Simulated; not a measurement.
# Molecular dynamics of CH5GaO (part 1 of 3)

CH5GaO, computed with RKS PBE-D4/def2-SVP.

It belongs to a series of runs on one base structure; here: dynamics from the highest image of the converged band. Figures and captions count atoms from 1; the log counts them from 0 in places.

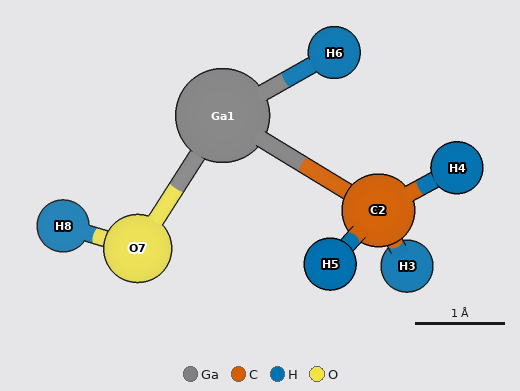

The structure as given in the input (ball-and-stick view, seen at a tilt; atoms are numbered from 1 in the order of the input). Sticks mark near contacts. Bond lengths as drawn: C–Ga 2.25 Å, C–H 1.11 Å, Ga–H 1.54 Å, Ga–O 1.80 Å and H–O 0.98 Å.

Input:
```yaml
crystal:
  periodic: [false, false, false]
  atoms:
    - { symbol: Ga, position_ang: [0.376938, -0.304217, -0.44241] }
    - { symbol: C, position_ang: [1.175553, -0.062711, 1.648731] }
    - { symbol: H, position_ang: [0.630373, -0.883278, 2.163433] }
    - { symbol: H, position_ang: [2.242988, -0.081039, 1.9442] }
    - { symbol: H, position_ang: [0.732984, 0.927715, 1.891388] }
    - { symbol: H, position_ang: [1.861015, -0.448611, -0.066454] }
    - { symbol: O, position_ang: [-1.333895, 0.036376, 0.00492] }
    - { symbol: H, position_ang: [-1.878855, -0.030935, -0.802607] }
basis:
  gaussian: { orbitals: def2-SVP }
hamiltonian:
  xc: pbe
  dispersion: d4
md:
  timestep: 0.5
  n_steps: 200
  ensemble: nve
  temperature: 100.0
  initial_velocities: maxwell_boltzmann
  seed: 5190
```

Machine: 2 threads of Intel Xeon (Granite Rapids), 32 GiB of memory available, shared host.

Launch command:
```bash
dft run input.yaml --threads 2 --pin off --max-ram 3072MiB --backend cpu --events-out ev --progress --plain --runs-dir out
```

Output:
```
Engine: dft, x86_64-unknown-linux-gnu
Functional definition: PBE
  parameter kappa = 0.804
  parameter beta = 0.06672455060314922
  exchange = pbe_x(kappa = kappa, mu = beta*pi^2/3)
  correlation = pbe_c(beta = beta)
946 factors; their error is unknown
mean field evaluation 1: about -55502.9744 eV, gradient 8.8e1 eV
mean field evaluation 2: about -55403.7592 eV, gradient 2.0e2 eV
mean field evaluation 4: about -55515.2690 eV, gradient 4.1e1 eV
mean field evaluation 8: about -55520.5316 eV, gradient 2.4e-1 eV
mean field evaluation 16: about -55520.4929 eV, gradient 8.9e-4 eV
mean field -55520.49289281 eV, -2040.3404806689 hartree, gradient 3.3e-5 eV, S^2 0.000000; 0 other end points of the search recorded, 0 dependent functions left out
the calculation of the forces begins
reference -55520.49292733 eV, -2040.3404819375 hartree; 25, 25 occupied and 60, 60 virtual orbitals, 946 factors
md step     0: t =     0.00 fs  T =   100.0 K  F+E_penalty+E_count = -55520.61196462 eV  E_kin = 0.077556 eV  conserved = -55520.53440862 eV  (28 SCF iters)
these checks for a lower state are left out or cut short: starts, cluster_reference, orbital_swaps, neighbouring_geometries, increment
946 factors; their error is unknown
mean field -55520.48830777 eV, -2040.3403121721 hartree, gradient 1.7e-5 eV, S^2 0.000000; 0 other end points of the search recorded, 0 dependent functions left out
the calculation of the forces begins
reference -55520.48834231 eV, -2040.3403134411 hartree; 25, 25 occupied and 60, 60 virtual orbitals, 946 factors
md step     1: t =     0.50 fs  T =    94.2 K  F+E_penalty+E_count = -55520.60738438 eV  E_kin = 0.073053 eV  conserved = -55520.53433089 eV  (31 SCF iters)
[... from here on the SCF iterations and repeated set-up lines of each step are left out, up to the last step ...]
md step     2: t =     1.00 fs  T =    78.5 K  F+E_penalty+E_count = -55520.59492565 eV  E_kin = 0.060850 eV  conserved = -55520.53407555 eV  (31 SCF iters)
md step     3: t =     1.50 fs  T =    57.9 K  F+E_penalty+E_count = -55520.57865812 eV  E_kin = 0.044936 eV  conserved = -55520.53372172 eV  (31 SCF iters)
md step     4: t =     2.00 fs  T =    39.6 K  F+E_penalty+E_count = -55520.56414160 eV  E_kin = 0.030743 eV  conserved = -55520.53339906 eV  (31 SCF iters)
md step     5: t =     2.50 fs  T =    29.9 K  F+E_penalty+E_count = -55520.55640733 eV  E_kin = 0.023170 eV  conserved = -55520.53323770 eV  (25 SCF iters)
md step     6: t =     3.00 fs  T =    31.8 K  F+E_penalty+E_count = -55520.55796422 eV  E_kin = 0.024661 eV  conserved = -55520.53330369 eV  (24 SCF iters)
md step     7: t =     3.50 fs  T =    44.1 K  F+E_penalty+E_count = -55520.56779531 eV  E_kin = 0.034233 eV  conserved = -55520.53356248 eV  (31 SCF iters)
md step     8: t =     4.00 fs  T =    61.9 K  F+E_penalty+E_count = -55520.58187498 eV  E_kin = 0.047974 eV  conserved = -55520.53390063 eV  (31 SCF iters)
md step     9: t =     4.50 fs  T =    78.3 K  F+E_penalty+E_count = -55520.59489216 eV  E_kin = 0.060704 eV  conserved = -55520.53418783 eV  (31 SCF iters)
md step    10: t =     5.00 fs  T =    87.6 K  F+E_penalty+E_count = -55520.60226633 eV  E_kin = 0.067933 eV  conserved = -55520.53433328 eV  (31 SCF iters)
md step    11: t =     5.50 fs  T =    86.8 K  F+E_penalty+E_count = -55520.60159487 eV  E_kin = 0.067287 eV  conserved = -55520.53430821 eV  (31 SCF iters)
md step    12: t =     6.00 fs  T =    76.1 K  F+E_penalty+E_count = -55520.59315461 eV  E_kin = 0.059017 eV  conserved = -55520.53413775 eV  (31 SCF iters)
md step    13: t =     6.50 fs  T =    58.9 K  F+E_penalty+E_count = -55520.57954504 eV  E_kin = 0.045664 eV  conserved = -55520.53388099 eV  (31 SCF iters)
md step    14: t =     7.00 fs  T =    40.2 K  F+E_penalty+E_count = -55520.56476549 eV  E_kin = 0.031153 eV  conserved = -55520.53361242 eV  (30 SCF iters)
md step    15: t =     7.50 fs  T =    25.3 K  F+E_penalty+E_count = -55520.55302963 eV  E_kin = 0.019624 eV  conserved = -55520.53340533 eV  (31 SCF iters)
md step    16: t =     8.00 fs  T =    18.4 K  F+E_penalty+E_count = -55520.54759363 eV  E_kin = 0.014278 eV  conserved = -55520.53331579 eV  (24 SCF iters)
md step    17: t =     8.50 fs  T =    21.3 K  F+E_penalty+E_count = -55520.54986541 eV  E_kin = 0.016498 eV  conserved = -55520.53336758 eV  (24 SCF iters)
md step    18: t =     9.00 fs  T =    32.9 K  F+E_penalty+E_count = -55520.55903007 eV  E_kin = 0.025485 eV  conserved = -55520.53354489 eV  (31 SCF iters)
md step    19: t =     9.50 fs  T =    49.6 K  F+E_penalty+E_count = -55520.57230116 eV  E_kin = 0.038503 eV  conserved = -55520.53379770 eV  (29 SCF iters)
md step    20: t =    10.00 fs  T =    66.6 K  F+E_penalty+E_count = -55520.58571387 eV  E_kin = 0.051657 eV  conserved = -55520.53405697 eV  (31 SCF iters)
md step    21: t =    10.50 fs  T =    78.6 K  F+E_penalty+E_count = -55520.59522466 eV  E_kin = 0.060973 eV  conserved = -55520.53425174 eV  (30 SCF iters)
md step    22: t =    11.00 fs  T =    81.9 K  F+E_penalty+E_count = -55520.59784445 eV  E_kin = 0.063521 eV  conserved = -55520.53432303 eV  (30 SCF iters)
md step    23: t =    11.50 fs  T =    75.2 K  F+E_penalty+E_count = -55520.59256844 eV  E_kin = 0.058331 eV  conserved = -55520.53423751 eV  (31 SCF iters)
md step    24: t =    12.00 fs  T =    60.4 K  F+E_penalty+E_count = -55520.58087233 eV  E_kin = 0.046868 eV  conserved = -55520.53400433 eV  (31 SCF iters)
md step    25: t =    12.50 fs  T =    42.3 K  F+E_penalty+E_count = -55520.56651852 eV  E_kin = 0.032830 eV  conserved = -55520.53368875 eV  (31 SCF iters)
md step    26: t =    13.00 fs  T =    27.2 K  F+E_penalty+E_count = -55520.55449733 eV  E_kin = 0.021094 eV  conserved = -55520.53340317 eV  (31 SCF iters)
md step    27: t =    13.50 fs  T =    20.6 K  F+E_penalty+E_count = -55520.54927496 eV  E_kin = 0.016011 eV  conserved = -55520.53326405 eV  (31 SCF iters)
md step    28: t =    14.00 fs  T =    25.4 K  F+E_penalty+E_count = -55520.55301753 eV  E_kin = 0.019686 eV  conserved = -55520.53333111 eV  (31 SCF iters)
md step    29: t =    14.50 fs  T =    40.1 K  F+E_penalty+E_count = -55520.56468863 eV  E_kin = 0.031116 eV  conserved = -55520.53357274 eV  (31 SCF iters)
md step    30: t =    15.00 fs  T =    60.1 K  F+E_penalty+E_count = -55520.58052383 eV  E_kin = 0.046638 eV  conserved = -55520.53388601 eV  (31 SCF iters)
md step    31: t =    15.50 fs  T =    79.2 K  F+E_penalty+E_count = -55520.59559454 eV  E_kin = 0.061442 eV  conserved = -55520.53415302 eV  (31 SCF iters)
md step    32: t =    16.00 fs  T =    92.0 K  F+E_penalty+E_count = -55520.60563562 eV  E_kin = 0.071346 eV  conserved = -55520.53428967 eV  (30 SCF iters)
md step    33: t =    16.50 fs  T =    95.6 K  F+E_penalty+E_count = -55520.60838804 eV  E_kin = 0.074123 eV  conserved = -55520.53426469 eV  (30 SCF iters)
md step    34: t =    17.00 fs  T =    90.3 K  F+E_penalty+E_count = -55520.60414194 eV  E_kin = 0.070049 eV  conserved = -55520.53409255 eV  (30 SCF iters)
md step    35: t =    17.50 fs  T =    79.6 K  F+E_penalty+E_count = -55520.59553462 eV  E_kin = 0.061712 eV  conserved = -55520.53382288 eV  (30 SCF iters)
md step    36: t =    18.00 fs  T =    68.7 K  F+E_penalty+E_count = -55520.58677095 eV  E_kin = 0.053242 eV  conserved = -55520.53352866 eV  (30 SCF iters)
md step    37: t =    18.50 fs  T =    63.4 K  F+E_penalty+E_count = -55520.58246266 eV  E_kin = 0.049172 eV  conserved = -55520.53329058 eV  (30 SCF iters)
md step    38: t =    19.00 fs  T =    68.6 K  F+E_penalty+E_count = -55520.58635095 eV  E_kin = 0.053177 eV  conserved = -55520.53317427 eV  (29 SCF iters)
md step    39: t =    19.50 fs  T =    86.5 K  F+E_penalty+E_count = -55520.60027360 eV  E_kin = 0.067066 eV  conserved = -55520.53320784 eV  (30 SCF iters)
md step    40: t =    20.00 fs  T =   116.5 K  F+E_penalty+E_count = -55520.62372165 eV  E_kin = 0.090350 eV  conserved = -55520.53337208 eV  (30 SCF iters)
md step    41: t =    20.50 fs  T =   155.4 K  F+E_penalty+E_count = -55520.65413655 eV  E_kin = 0.120528 eV  conserved = -55520.53360876 eV  (30 SCF iters)
md step    42: t =    21.00 fs  T =   198.6 K  F+E_penalty+E_count = -55520.68782806 eV  E_kin = 0.153988 eV  conserved = -55520.53383980 eV  (30 SCF iters)
md step    43: t =    21.50 fs  T =   241.4 K  F+E_penalty+E_count = -55520.72121931 eV  E_kin = 0.187233 eV  conserved = -55520.53398663 eV  (30 SCF iters)
md step    44: t =    22.00 fs  T =   281.2 K  F+E_penalty+E_count = -55520.75210410 eV  E_kin = 0.218118 eV  conserved = -55520.53398629 eV  (30 SCF iters)
md step    45: t =    22.50 fs  T =   318.3 K  F+E_penalty+E_count = -55520.78064210 eV  E_kin = 0.246834 eV  conserved = -55520.53380821 eV  (31 SCF iters, 3 dispersion substeps)
md step    46: t =    23.00 fs  T =   356.3 K  F+E_penalty+E_count = -55520.80981157 eV  E_kin = 0.276337 eV  conserved = -55520.53347425 eV  (30 SCF iters, 3 dispersion substeps)
md step    47: t =    23.50 fs  T =   402.2 K  F+E_penalty+E_count = -55520.84502426 eV  E_kin = 0.311954 eV  conserved = -55520.53307035 eV  (29 SCF iters, 3 dispersion substeps)
md step    48: t =    24.00 fs  T =   464.2 K  F+E_penalty+E_count = -55520.89275702 eV  E_kin = 0.360027 eV  conserved = -55520.53273045 eV  (30 SCF iters, 3 dispersion substeps)
md step    49: t =    24.50 fs  T =   549.2 K  F+E_penalty+E_count = -55520.95848792 eV  E_kin = 0.425904 eV  conserved = -55520.53258368 eV  (30 SCF iters, 3 dispersion substeps)
md step    50: t =    25.00 fs  T =   660.2 K  F+E_penalty+E_count = -55521.04474510 eV  E_kin = 0.512054 eV  conserved = -55520.53269083 eV  (30 SCF iters, 3 dispersion substeps)
md step    51: t =    25.50 fs  T =   795.8 K  F+E_penalty+E_count = -55521.15020809 eV  E_kin = 0.617192 eV  conserved = -55520.53301592 eV  (30 SCF iters, 3 dispersion substeps)
md step    52: t =    26.00 fs  T =   950.1 K  F+E_penalty+E_count = -55521.27027628 eV  E_kin = 0.736821 eV  conserved = -55520.53345504 eV  (31 SCF iters, 3 dispersion substeps)
md step    53: t =    26.50 fs  T =  1115.1 K  F+E_penalty+E_count = -55521.39868366 eV  E_kin = 0.864789 eV  conserved = -55520.53389453 eV  (31 SCF iters, 3 dispersion substeps)
md step    54: t =    27.00 fs  T =  1283.0 K  F+E_penalty+E_count = -55521.52928272 eV  E_kin = 0.995028 eV  conserved = -55520.53425496 eV  (29 SCF iters, 3 dispersion substeps)
md step    55: t =    27.50 fs  T =  1447.7 K  F+E_penalty+E_count = -55521.65730415 eV  E_kin = 1.122803 eV  conserved = -55520.53450067 eV  (30 SCF iters, 3 dispersion substeps)
md step    56: t =    28.00 fs  T =  1605.6 K  F+E_penalty+E_count = -55521.77988588 eV  E_kin = 1.245253 eV  conserved = -55520.53463296 eV  (29 SCF iters, 3 dispersion substeps)
md step    57: t =    28.50 fs  T =  1755.2 K  F+E_penalty+E_count = -55521.89597090 eV  E_kin = 1.361286 eV  conserved = -55520.53468461 eV  (29 SCF iters, 3 dispersion substeps)
md step    58: t =    29.00 fs  T =  1896.7 K  F+E_penalty+E_count = -55522.00571403 eV  E_kin = 1.471006 eV  conserved = -55520.53470780 eV  (28 SCF iters, 3 dispersion substeps)
md step    59: t =    29.50 fs  T =  2030.6 K  F+E_penalty+E_count = -55522.10959307 eV  E_kin = 1.574834 eV  conserved = -55520.53475933 eV  (28 SCF iters, 3 dispersion substeps)
md step    60: t =    30.00 fs  T =  2156.7 K  F+E_penalty+E_count = -55522.20750721 eV  E_kin = 1.672630 eV  conserved = -55520.53487740 eV  (29 SCF iters, 3 dispersion substeps)
md step    61: t =    30.50 fs  T =  2273.4 K  F+E_penalty+E_count = -55522.29818945 eV  E_kin = 1.763123 eV  conserved = -55520.53506639 eV  (29 SCF iters, 3 dispersion substeps)
md step    62: t =    31.00 fs  T =  2377.5 K  F+E_penalty+E_count = -55522.37915411 eV  E_kin = 1.843858 eV  conserved = -55520.53529575 eV  (29 SCF iters, 3 dispersion substeps)
md step    63: t =    31.50 fs  T =  2464.9 K  F+E_penalty+E_count = -55522.44718448 eV  E_kin = 1.911670 eV  conserved = -55520.53551491 eV  (29 SCF iters, 3 dispersion substeps)
md step    64: t =    32.00 fs  T =  2531.7 K  F+E_penalty+E_count = -55522.49914864 eV  E_kin = 1.963478 eV  conserved = -55520.53567036 eV  (29 SCF iters, 3 dispersion substeps)
md step    65: t =    32.50 fs  T =  2575.1 K  F+E_penalty+E_count = -55522.53286830 eV  E_kin = 1.997147 eV  conserved = -55520.53572097 eV  (29 SCF iters, 3 dispersion substeps)
md step    66: t =    33.00 fs  T =  2594.5 K  F+E_penalty+E_count = -55522.54781465 eV  E_kin = 2.012175 eV  conserved = -55520.53563938 eV  (29 SCF iters, 3 dispersion substeps)
md step    67: t =    33.50 fs  T =  2591.8 K  F+E_penalty+E_count = -55522.54552763 eV  E_kin = 2.010107 eV  conserved = -55520.53542088 eV  (29 SCF iters, 3 dispersion substeps)
md step    68: t =    34.00 fs  T =  2571.8 K  F+E_penalty+E_count = -55522.52964653 eV  E_kin = 1.994559 eV  conserved = -55520.53508781 eV  (29 SCF iters, 3 dispersion substeps)
md step    69: t =    34.50 fs  T =  2541.1 K  F+E_penalty+E_count = -55522.50545999 eV  E_kin = 1.970758 eV  conserved = -55520.53470159 eV  (30 SCF iters, 3 dispersion substeps)
md step    70: t =    35.00 fs  T =  2507.3 K  F+E_penalty+E_count = -55522.47891917 eV  E_kin = 1.944561 eV  conserved = -55520.53435801 eV  (30 SCF iters, 3 dispersion substeps)
md step    71: t =    35.50 fs  T =  2477.0 K  F+E_penalty+E_count = -55522.45522913 eV  E_kin = 1.921068 eV  conserved = -55520.53416098 eV  (30 SCF iters, 3 dispersion substeps)
md step    72: t =    36.00 fs  T =  2454.0 K  F+E_penalty+E_count = -55522.43735948 eV  E_kin = 1.903189 eV  conserved = -55520.53417045 eV  (30 SCF iters, 3 dispersion substeps)
md step    73: t =    36.50 fs  T =  2438.0 K  F+E_penalty+E_count = -55522.42515362 eV  E_kin = 1.890790 eV  conserved = -55520.53436368 eV  (30 SCF iters, 3 dispersion substeps)
md step    74: t =    37.00 fs  T =  2425.3 K  F+E_penalty+E_count = -55522.41563874 eV  E_kin = 1.880994 eV  conserved = -55520.53464425 eV  (30 SCF iters, 3 dispersion substeps)
md step    75: t =    37.50 fs  T =  2410.6 K  F+E_penalty+E_count = -55522.40446419 eV  E_kin = 1.869572 eV  conserved = -55520.53489217 eV  (30 SCF iters, 3 dispersion substeps)
md step    76: t =    38.00 fs  T =  2388.9 K  F+E_penalty+E_count = -55522.38775005 eV  E_kin = 1.852735 eV  conserved = -55520.53501475 eV  (30 SCF iters, 3 dispersion substeps)
md step    77: t =    38.50 fs  T =  2357.7 K  F+E_penalty+E_count = -55522.36354566 eV  E_kin = 1.828572 eV  conserved = -55520.53497370 eV  (30 SCF iters, 3 dispersion substeps)
md step    78: t =    39.00 fs  T =  2317.9 K  F+E_penalty+E_count = -55522.33245802 eV  E_kin = 1.797672 eV  conserved = -55520.53478585 eV  (28 SCF iters, 3 dispersion substeps)
md step    79: t =    39.50 fs  T =  2273.1 K  F+E_penalty+E_count = -55522.29740570 eV  E_kin = 1.762894 eV  conserved = -55520.53451194 eV  (30 SCF iters, 3 dispersion substeps)
md step    80: t =    40.00 fs  T =  2228.6 K  F+E_penalty+E_count = -55522.26267325 eV  E_kin = 1.728436 eV  conserved = -55520.53423755 eV  (30 SCF iters, 3 dispersion substeps)
md step    81: t =    40.50 fs  T =  2190.1 K  F+E_penalty+E_count = -55522.23256823 eV  E_kin = 1.698520 eV  conserved = -55520.53404825 eV  (30 SCF iters, 3 dispersion substeps)
md step    82: t =    41.00 fs  T =  2161.1 K  F+E_penalty+E_count = -55522.21007991 eV  E_kin = 1.676078 eV  conserved = -55520.53400237 eV  (30 SCF iters, 3 dispersion substeps)
md step    83: t =    41.50 fs  T =  2142.8 K  F+E_penalty+E_count = -55522.19596642 eV  E_kin = 1.661856 eV  conserved = -55520.53411051 eV  (30 SCF iters, 3 dispersion substeps)
md step    84: t =    42.00 fs  T =  2132.9 K  F+E_penalty+E_count = -55522.18855937 eV  E_kin = 1.654219 eV  conserved = -55520.53433989 eV  (30 SCF iters, 3 dispersion substeps)
md step    85: t =    42.50 fs  T =  2127.0 K  F+E_penalty+E_count = -55522.18426087 eV  E_kin = 1.649631 eV  conserved = -55520.53463006 eV  (30 SCF iters, 3 dispersion substeps)
md step    86: t =    43.00 fs  T =  2119.2 K  F+E_penalty+E_count = -55522.17849135 eV  E_kin = 1.643581 eV  conserved = -55520.53491032 eV  (30 SCF iters, 3 dispersion substeps)
md step    87: t =    43.50 fs  T =  2103.9 K  F+E_penalty+E_count = -55522.16682199 eV  E_kin = 1.631710 eV  conserved = -55520.53511153 eV  (29 SCF iters, 3 dispersion substeps)
md step    88: t =    44.00 fs  T =  2077.2 K  F+E_penalty+E_count = -55522.14612821 eV  E_kin = 1.610955 eV  conserved = -55520.53517339 eV  (29 SCF iters, 3 dispersion substeps)
md step    89: t =    44.50 fs  T =  2038.0 K  F+E_penalty+E_count = -55522.11562985 eV  E_kin = 1.580569 eV  conserved = -55520.53506090 eV  (29 SCF iters, 3 dispersion substeps)
md step    90: t =    45.00 fs  T =  1989.1 K  F+E_penalty+E_count = -55522.07744238 eV  E_kin = 1.542648 eV  conserved = -55520.53479452 eV  (29 SCF iters, 3 dispersion substeps)
md step    91: t =    45.50 fs  T =  1936.1 K  F+E_penalty+E_count = -55522.03606014 eV  E_kin = 1.501592 eV  conserved = -55520.53446858 eV  (29 SCF iters, 3 dispersion substeps)
md step    92: t =    46.00 fs  T =  1885.7 K  F+E_penalty+E_count = -55521.99667128 eV  E_kin = 1.462443 eV  conserved = -55520.53422830 eV  (29 SCF iters, 3 dispersion substeps)
md step    93: t =    46.50 fs  T =  1842.2 K  F+E_penalty+E_count = -55521.96291185 eV  E_kin = 1.428701 eV  conserved = -55520.53421114 eV  (29 SCF iters, 3 dispersion substeps)
md step    94: t =    47.00 fs  T =  1805.7 K  F+E_penalty+E_count = -55521.93491678 eV  E_kin = 1.400444 eV  conserved = -55520.53447282 eV  (28 SCF iters, 3 dispersion substeps)
md step    95: t =    47.50 fs  T =  1771.2 K  F+E_penalty+E_count = -55521.90858631 eV  E_kin = 1.373635 eV  conserved = -55520.53495098 eV  (28 SCF iters, 3 dispersion substeps)
md step    96: t =    48.00 fs  T =  1729.2 K  F+E_penalty+E_count = -55521.87658099 eV  E_kin = 1.341088 eV  conserved = -55520.53549298 eV  (29 SCF iters, 3 dispersion substeps)
md step    97: t =    48.50 fs  T =  1669.4 K  F+E_penalty+E_count = -55521.83067032 eV  E_kin = 1.294744 eV  conserved = -55520.53592624 eV  (29 SCF iters, 3 dispersion substeps)
md step    98: t =    49.00 fs  T =  1583.7 K  F+E_penalty+E_count = -55521.76439698 eV  E_kin = 1.228276 eV  conserved = -55520.53612147 eV  (29 SCF iters, 3 dispersion substeps)
md step    99: t =    49.50 fs  T =  1468.7 K  F+E_penalty+E_count = -55521.67508139 eV  E_kin = 1.139055 eV  conserved = -55520.53602635 eV  (29 SCF iters, 3 dispersion substeps)
md step   100: t =    50.00 fs  T =  1326.8 K  F+E_penalty+E_count = -55521.56466890 eV  E_kin = 1.029010 eV  conserved = -55520.53565887 eV  (29 SCF iters, 3 dispersion substeps)
md step   101: t =    50.50 fs  T =  1166.0 K  F+E_penalty+E_count = -55521.43941608 eV  E_kin = 0.904320 eV  conserved = -55520.53509561 eV  (29 SCF iters, 3 dispersion substeps)
md step   102: t =    51.00 fs  T =   998.3 K  F+E_penalty+E_count = -55521.30867067 eV  E_kin = 0.774231 eV  conserved = -55520.53443923 eV  (29 SCF iters, 3 dispersion substeps)
md step   103: t =    51.50 fs  T =   837.4 K  F+E_penalty+E_count = -55521.18323424 eV  E_kin = 0.649446 eV  conserved = -55520.53378781 eV  (29 SCF iters, 3 dispersion substeps)
md step   104: t =    52.00 fs  T =   697.0 K  F+E_penalty+E_count = -55521.07377327 eV  E_kin = 0.540549 eV  conserved = -55520.53322389 eV  (29 SCF iters, 3 dispersion substeps)
md step   105: t =    52.50 fs  T =   588.8 K  F+E_penalty+E_count = -55520.98946938 eV  E_kin = 0.456651 eV  conserved = -55520.53281848 eV  (28 SCF iters, 3 dispersion substeps)
```

The PBE-D4/def2-SVP dynamics run behind this (8 atoms in its input) took 2.4 min of wall time on 2 threads of Intel Xeon 6975P-C (Granite Rapids). The machine was shared with other jobs. The program was a development build.
